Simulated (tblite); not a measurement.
**Frequency calculation, with input and output: C3H7B (charge −1)**

The run: frequency calculation of C3H7B, charge −1, multiplicity 2. Method and program: GFN2-xTB harmonic vibrations, gas phase (tblite 0.8.0).

It belongs to a series of runs on one base structure; here: electron added.

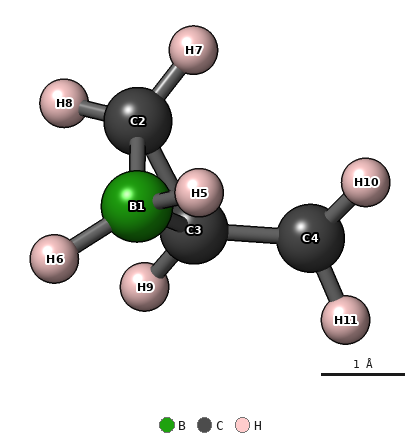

*The input geometry (ball-and-stick view, seen at a tilt; atoms are numbered from 1 in the order of the input).*

Summary

| quantity | value |
| --- | --- |
| outcome | converged |
| total energy | −307.8763 eV |
| zero-point energy | 53.7080 kcal/mol |
| hardware | 1 CPU thread, shared host |
| peak memory | 0.18 GiB |

Input file
```
{"job": {"kind": "ir", "xc": "GFN2-xTB", "basis": "xTB"}, "charge": -1, "multiplicity": 2}
B     -1.218722    -0.078620     0.480589
C     -0.503632     0.589274    -0.759167
C      0.341950    -0.449182    -0.062638
C      1.544851    -0.117803     0.636444
H     -1.314044     0.535322     1.506421
H     -2.039069    -0.942388     0.303799
H     -0.111024     1.603549    -0.694171
H     -0.770818     0.350400    -1.791189
H      0.391648    -1.415404    -0.573398
H      1.602056     0.843025     1.135930
H      2.082227    -0.915504     1.146209
```

The first line tells a small driver script what to run in tblite; the rest is the geometry in Å.

Command:
```bash
OMP_NUM_THREADS=1 python <driver script> task.json out
```

Log
```
mode    cm-1     km/mol
  1     279.4      5.09
  2     337.6      5.24
  3     383.5     12.93
  4     584.1     76.23
  5     620.0     10.21
  6     662.5     19.67
  7     747.5     11.39
  8     842.8     75.98
  9     862.4     68.32
 10     901.8      2.02
 11     982.3      5.64
 12    1000.6     35.97
 13    1020.8      3.92
 14    1051.7      2.62
 15    1161.4     19.68
 16    1226.7    175.59
 17    1246.6      0.70
 18    1378.5     39.64
 19    1484.0     11.17
 20    1489.5     19.11
 21    2276.4    510.61
 22    2349.6    422.68
 23    2878.5     83.54
 24    2910.4    390.46
 25    2939.4    299.83
 26    2953.4    122.37
 27    2997.6    239.73
```

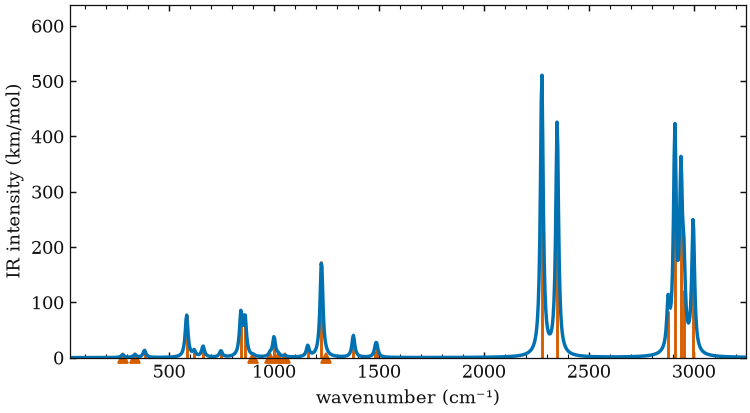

*Harmonic infrared spectrum, unscaled: sticks (degenerate modes added up, dark ones marked on the axis) with a Lorentzian envelope of 16 cm⁻¹ full width, scaled to the tallest stick.*

27 modes from 279 to 2998 cm⁻¹, none imaginary. The strongest line is at 2276 cm⁻¹ (511 km/mol).

Cost: the GFN2-xTB harmonic vibrations run behind this (11 atoms in its input) took 0.45 s on one thread of AMD EPYC. The machine was shared with other jobs.
